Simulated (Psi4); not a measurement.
# Run report: C$_{2}$H$_{6}$AlN, single-point calculation (part 1 of 2)

- system: C$_{2}$H$_{6}$AlN
- method: B3LYP/def2-TZVP, UKS, dispersion D3(BJ) (Psi4 1.11)

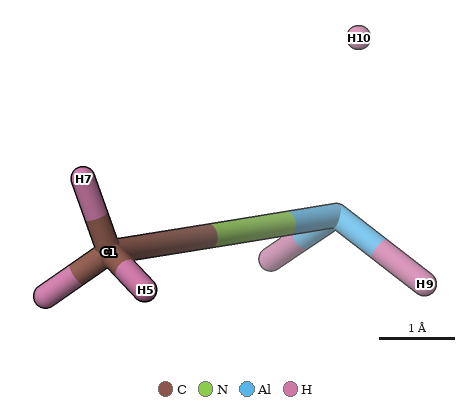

*The structure (stick view, seen at a tilt; atoms are numbered from 1 in the order of the input). Sticks mark near contacts.*

### Results in brief

| quantity | value |
| --- | --- |
| outcome | converged |
| total energy | −377.025932 hartree |
| dispersion energy | −0.010312 hartree |
| basis functions | 166 |
| HOMO | −5.74 eV |
| LUMO | −1.45 eV |
| dipole moment | 9.09 D |
| hardware | 1 thread of Intel Xeon @ 2.50GHz (Skylake/Cascade Lake), 160 GiB of memory available, shared host |
| wall time | 28 s |
| peak memory | 1.1 GiB |

### Input file (job.in)
```
memory 1.6 GB

molecule geom {
  0 1
  C     -1.760379     1.340792    -1.075745
  C     -1.105379     0.329992    -0.283545
  N     -0.585579    -0.471208     0.344855
  Al     0.338721    -1.885808     1.458755
  H     -2.259779     2.054992    -0.419145
  H     -2.499279     0.873592    -1.728845
  H     -1.021979     1.865492    -1.684145
  H     -0.222779    -3.194608     0.729455
  H     -0.269879    -1.520608     2.892855
  H      2.621300    -1.275300     1.036200
  symmetry c1
}

set {
  basis def2-TZVP
  reference uks
  guess_mix true
}

set reference uhf
set stability_analysis follow
set max_attempts 5
energy('scf')
set reference uks
set stability_analysis none
set guess read
set guess_mix false

e, wfn = energy('b3lyp-d3bj', return_wfn=True)
print_variables()
```

Run as:
```bash
psi4 -i job.in -o job.out -n 1
```

### Log
```
Psi4 1.11 release

   => Loading Basis Set <=

    Name: DEF2-TZVP
    Role: ORBITAL
    Keyword: BASIS

         ---------------------------------------------------------
                                   SCF
                              UHF Reference
                        1 Threads,   1525 MiB Core
         ---------------------------------------------------------

  ==> Geometry <==

    Molecular point group: c1
    Full point group: C1

    Geometry (in Angstrom), charge = 0, multiplicity = 1:

       Center              X                  Y                   Z               Mass
    ------------   -----------------  -----------------  -----------------  -----------------
         C           -1.237642880412     1.884729855306    -1.479929346122    12.000000000000
         C           -0.582642880412     0.873929855306    -0.687729346122    12.000000000000
         N           -0.062842880412     0.072729855306    -0.059329346122    14.003074004430
         AL           0.861457119588    -1.341870144694     1.054570653878    26.981538530000
         H           -1.737042880412     2.598929855306    -0.823329346122     1.007825032230
         H           -1.976542880412     1.417529855306    -2.133029346122     1.007825032230
         H           -0.499242880412     2.409429855306    -2.088329346122     1.007825032230
         H            0.299957119588    -2.650670144694     0.325270653878     1.007825032230
         H            0.252857119588    -0.976670144694     2.488670653878     1.007825032230
         H            3.144036119588    -0.731362144694     0.632015653878     1.007825032230

  Running in c1 symmetry.

  Rotational constants: A =      1.21663  B =      0.06649  C =      0.06568 [cm^-1]
  Rotational constants: A =  36473.67873  B =   1993.33033  C =   1969.10349 [MHz]
  Nuclear repulsion =  129.669700461955131

  Charge       = 0
  Multiplicity = 1
  Electrons    = 38
  Nalpha       = 19
  Nbeta        = 19

  ==> Algorithm <==

  SCF Algorithm Type is DF.
  DIIS enabled.
  MOM disabled.
  Fractional occupation disabled.
  Guess Type is SAD.
  Energy threshold   = 1.00e-06
  Density threshold  = 1.00e-06
  Integral threshold = 1.00e-12

  ==> Primary Basis <==

  Basis Set: DEF2-TZVP
    Blend: DEF2-TZVP
    Number of shells: 70
    Number of basis functions: 166
    Number of Cartesian functions: 186
    Spherical Harmonics?: true
    Max angular momentum: 3

   => Loading Basis Set <=

    Name: (DEF2-TZVP AUX)
    Role: JKFIT
    Keyword: DF_BASIS_SCF

  ==> Integral Setup <==

  DFHelper Memory: AOs need 0.097 GiB; user supplied 1.118 GiB.
  SCF_SUBTYPE=INCORE selected. In-core MEM_DF algorithm will be used.
  Using in-core AOs.

  ==> MemDFJK: Density-Fitted J/K Matrices <==

    J tasked:                   Yes
    K tasked:                   Yes
    wK tasked:                   No
    Memory [MiB]:              1144
    Algorithm:                 Core
    Schwarz Cutoff:           1E-12
    Mask sparsity (%):       5.9007
    Fitting Condition:        1E-10

   => Auxiliary Basis Set <=

  Basis Set: (DEF2-TZVP AUX)
    Blend: DEF2-UNIVERSAL-JKFIT
    Number of shells: 149
    Number of basis functions: 463
    Number of Cartesian functions: 546
    Spherical Harmonics?: true
    Max angular momentum: 4

  Minimum eigenvalue in the overlap matrix is 1.2022519807E-04.
  Reciprocal condition number of the overlap matrix is 1.6319617687E-05.
    Using symmetric orthogonalization.

  ==> Pre-Iterations <==

  SCF Guess: Superposition of Atomic Densities via on-the-fly atomic UHF (no occupation information).

   -------------------------
    Irrep   Nso     Nmo
   -------------------------
     A        166     166
   -------------------------
    Total     166     166
   -------------------------

  ==> Iterations <==

                           Total Energy        Delta E     RMS |[F,P]|

   @DF-UHF iter SAD:  -374.25575415270157   -3.74256e+02   0.00000e+00
  Mixing beta HOMO/LUMO orbitals (19,20)
   @DF-UHF iter   1:  -375.47600513566277   -1.22025e+00   2.58132e-03 DIIS/ADIIS
   @DF-UHF iter   2:  -375.13488860785856    3.41117e-01   3.18785e-03 DIIS/ADIIS
   @DF-UHF iter   3:  -375.47842268899257   -3.43534e-01   2.49310e-03 DIIS/ADIIS
   @DF-UHF iter   4:  -375.57175558841431   -9.33329e-02   5.65149e-04 DIIS/ADIIS
   @DF-UHF iter   5:  -375.58221049713569   -1.04549e-02   1.41507e-04 DIIS/ADIIS
   @DF-UHF iter   6:  -375.58328839508010   -1.07790e-03   5.01272e-05 DIIS
   @DF-UHF iter   7:  -375.58337880532525   -9.04102e-05   1.67283e-05 DIIS
   @DF-UHF iter   8:  -375.58339482630947   -1.60210e-05   5.88807e-06 DIIS
   @DF-UHF iter   9:  -375.58339750402098   -2.67771e-06   2.49779e-06 DIIS
   @DF-UHF iter  10:  -375.58339807434118   -5.70320e-07   1.09376e-06 DIIS
   @DF-UHF iter  11:  -375.58339820807134   -1.33730e-07   7.68862e-07 DIIS
  Energy and wave function converged.

    Wavefunction stable under totally symmetric rotations.
    Lowest totally symmetric eigenvalue: 0.008716
    Lowest UHF->UHF stability eigenvalues:
       A 0.008716

    Stability analysis over.

  ==> Post-Iterations <==

   @Spin Contamination Metric:   3.246311138E-04
   @S^2 Expected:                0.000000000E+00
   @S^2 Observed:                3.246311138E-04
   @S   Expected:                0.000000000E+00
   @S   Observed:                0.000000000E+00

    Orbital Energies [Eh]
    ---------------------

    Alpha Occupied:

       1A    -58.472299     2A    -15.652620     3A    -11.373064
       4A    -11.332115     5A     -4.881214     6A     -3.197396
       7A     -3.195120     8A     -3.195027     9A     -1.316123
      10A     -1.103096    11A     -0.780318    12A     -0.712089
      13A     -0.685193    14A     -0.684876    15A     -0.554297
      16A     -0.553401    17A     -0.486294    18A     -0.398325
      19A     -0.301125

    Alpha Virtual:

      20A      0.082119    21A      0.095561    22A      0.107097
      23A      0.122057    24A      0.149644    25A      0.166496
      26A      0.174712    27A      0.178595    28A      0.180730
      29A      0.209531    30A      0.235443    31A      0.279285
      32A      0.279875    33A      0.285633    34A      0.286034
      35A      0.303049    36A      0.326692    37A      0.336109
      38A      0.389059    39A      0.412934    40A      0.422494
      41A      0.447837    42A      0.455398    43A      0.474201
      44A      0.481054    45A      0.512453    46A      0.542887
      47A      0.561243    48A      0.575266    49A      0.581868
      50A      0.627196    51A      0.639627    52A      0.659118
      53A      0.710260    54A      0.711053    55A      0.747118
      56A      0.771413    57A      0.785251    58A      0.848087
      59A      0.852715    60A      0.899271    61A      0.904912
      62A      0.926016    63A      0.939531    64A      0.972748
      65A      0.983009    66A      0.985612    67A      1.024501
      68A      1.080462    69A      1.081735    70A      1.114250
      71A      1.128206    72A      1.148139    73A      1.199946
      74A      1.204435    75A      1.225228    76A      1.344253
      77A      1.440756    78A      1.447281    79A      1.463621
      80A      1.470961    81A      1.475438    82A      1.687625
      83A      1.690891    84A      1.695227    85A      1.706155
      86A      1.763537    87A      1.764733    88A      1.796529
      89A      1.857112    90A      1.909001    91A      1.930403
      92A      1.973500    93A      1.974426    94A      2.016182
      95A      2.077443    96A      2.181560    97A      2.199842
      98A      2.206948    99A      2.212970   100A      2.276509
     101A      2.305868   102A      2.324214   103A      2.333646
     104A      2.438796   105A      2.489284   106A      2.513677
     107A      2.519972   108A      2.546587   109A      2.555572
     110A      2.611586   111A      2.612347   112A      2.689595
     113A      2.705337   114A      2.705576   115A      2.823087
     116A      2.836250   117A      2.839121   118A      2.917935
     119A      2.919896   120A      2.958204   121A      2.990697
     122A      3.042984   123A      3.075121   124A      3.084939
     125A      3.117889   126A      3.176048   127A      3.178950
     128A      3.206495   129A      3.325171   130A      3.326895
     131A      3.410671   132A      3.412161   133A      3.529799
     134A      3.606620   135A      3.731603   136A      3.828629
     137A      3.832047   138A      3.918089   139A      3.918231
     140A      3.931766   141A      4.226508   142A      4.226993
     143A      4.260153   144A      4.264476   145A      4.586890
     146A      4.718630   147A      4.719905   148A      4.824555
     149A      4.941038   150A      4.948407   151A      4.997931
     152A      4.998119   153A      5.180250   154A      5.524845
     155A      5.525761   156A      6.055441   157A      6.057028
     158A      6.164357   159A      6.581200   160A      8.097953
     161A      9.955016   162A      9.996268   163A     10.203601
     164A     23.457161   165A     24.495591   166A     33.731590

    Beta Occupied:

       1A    -58.472222     2A    -15.652659     3A    -11.373018
       4A    -11.332121     5A     -4.881087     6A     -3.197335
       7A     -3.195070     8A     -3.194760     9A     -1.316150
      10A     -1.103094    11A     -0.780243    12A     -0.712028
      13A     -0.685175    14A     -0.684824    15A     -0.554348
      16A     -0.553445    17A     -0.485923    18A     -0.398132
      19A     -0.304191

    Beta Virtual:

      20A      0.082152    21A      0.095312    22A      0.107141
      23A      0.122296    24A      0.149493    25A      0.166718
      26A      0.174710    27A      0.178685    28A      0.180734
      29A      0.209785    30A      0.235699    31A      0.279470
      32A      0.280058    33A      0.285749    34A      0.286161
      35A      0.303142    36A      0.326944    37A      0.336377
      38A      0.389615    39A      0.413072    40A      0.422579
      41A      0.447966    42A      0.455627    43A      0.474238
      44A      0.480908    45A      0.512317    46A      0.541883
      47A      0.560993    48A      0.575285    49A      0.581784
      50A      0.627318    51A      0.639736    52A      0.659138
      53A      0.710270    54A      0.711038    55A      0.747174
      56A      0.771448    57A      0.785316    58A      0.848170
      59A      0.852830    60A      0.899691    61A      0.905013
      62A      0.926287    63A      0.939741    64A      0.972966
      65A      0.983109    66A      0.985736    67A      1.024903
      68A      1.080499    69A      1.081776    70A      1.114460
      71A      1.128299    72A      1.148106    73A      1.200051
      74A      1.204534    75A      1.225352    76A      1.344274
      77A      1.440755    78A      1.447249    79A      1.463635
      80A      1.470969    81A      1.475440    82A      1.687627
      83A      1.690896    84A      1.695282    85A      1.706162
      86A      1.763499    87A      1.764732    88A      1.796526
      89A      1.855035    90A      1.907141    91A      1.930058
      92A      1.973505    93A      1.974418    94A      2.016242
      95A      2.077093    96A      2.181597    97A      2.199711
      98A      2.206880    99A      2.212948   100A      2.276604
     101A      2.305880   102A      2.323960   103A      2.333705
     104A      2.438843   105A      2.489319   106A      2.513692
     107A      2.519956   108A      2.546627   109A      2.555635
     110A      2.611565   111A      2.612340   112A      2.689605
     113A      2.705338   114A      2.705578   115A      2.821476
     116A      2.836313   117A      2.839167   118A      2.917898
     119A      2.919878   120A      2.958097   121A      2.990683
     122A      3.043037   123A      3.075144   124A      3.084965
     125A      3.117948   126A      3.176133   127A      3.179035
     128A      3.206505   129A      3.325195   130A      3.326924
     131A      3.410685   132A      3.412164   133A      3.529815
     134A      3.606620   135A      3.731620   136A      3.828648
     137A      3.832053   138A      3.918091   139A      3.918234
     140A      3.931757   141A      4.226511   142A      4.226998
     143A      4.260090   144A      4.264414   145A      4.586891
     146A      4.718626   147A      4.719908   148A      4.824553
     149A      4.940942   150A      4.948312   151A      4.997905
     152A      4.998095   153A      5.180246   154A      5.524829
     155A      5.525736   156A      6.055426   157A      6.057014
     158A      6.164347   159A      6.581198   160A      8.098078
     161A      9.955199   162A      9.996303   163A     10.203647
     164A     23.457158   165A     24.495618   166A     33.731571

    Final Occupation by Irrep:
              A
    DOCC [    19 ]
    SOCC [     0 ]
    NA   [    19 ]
    NB   [    19 ]

  @DF-UHF Final Energy:  -375.58339820807134

   => Energetics <=

    Nuclear Repulsion Energy =            129.6697004619551308
    One-Electron Energy =                -772.7564433322540935
    Two-Electron Energy =                 267.5033446622276188
    Total Energy =                       -375.5833982080713440

  UHF NO Occupations:
  HONO-2 :   17  A 1.9999998
  HONO-1 :   18  A 1.9999995
  HONO-0 :   19  A 1.9998386
  LUNO+0 :   20  A 0.0001614
  LUNO+1 :   21  A 0.0000005
  LUNO+2 :   22  A 0.0000002
  LUNO+3 :   23  A 0.0000001

Computation Completed

Properties will be evaluated at   0.000000,   0.000000,   0.000000 [a0]

Properties computed using the SCF density matrix

 Multipole Moments:

 ------------------------------------------------------------------------------------
     Multipole            Electronic (a.u.)      Nuclear  (a.u.)        Total (a.u.)
 ------------------------------------------------------------------------------------

 L = 1.  Multiply by 2.5417464519 to convert [e a0] to [Debye]
 Dipole X            :         -1.3036587           -1.2824635           -2.5861222
 Dipole Y            :         -0.8975003            3.1821901            2.2846898
 Dipole Z            :          0.6579966           -2.4766187           -1.8186220
 Magnitude           :                                                    3.9006694

 ------------------------------------------------------------------------------------

	total time  =          6 seconds =       0.10 minutes

   => Loading Basis Set <=

    Name: DEF2-TZVP
    Role: ORBITAL
    Keyword: BASIS

   => B3LYP-D3(BJ): Empirical Dispersion <=

        s6 =       1.000000
        s8 =       1.988900
        a1 =       0.398100
        a2 =       4.421100

         ---------------------------------------------------------
                                   SCF
                              UKS Reference
                        1 Threads,   1525 MiB Core
         ---------------------------------------------------------

  ==> Geometry <==

    Molecular point group: c1
    Full point group: C1

    Geometry (in Angstrom), charge = 0, multiplicity = 1:
```
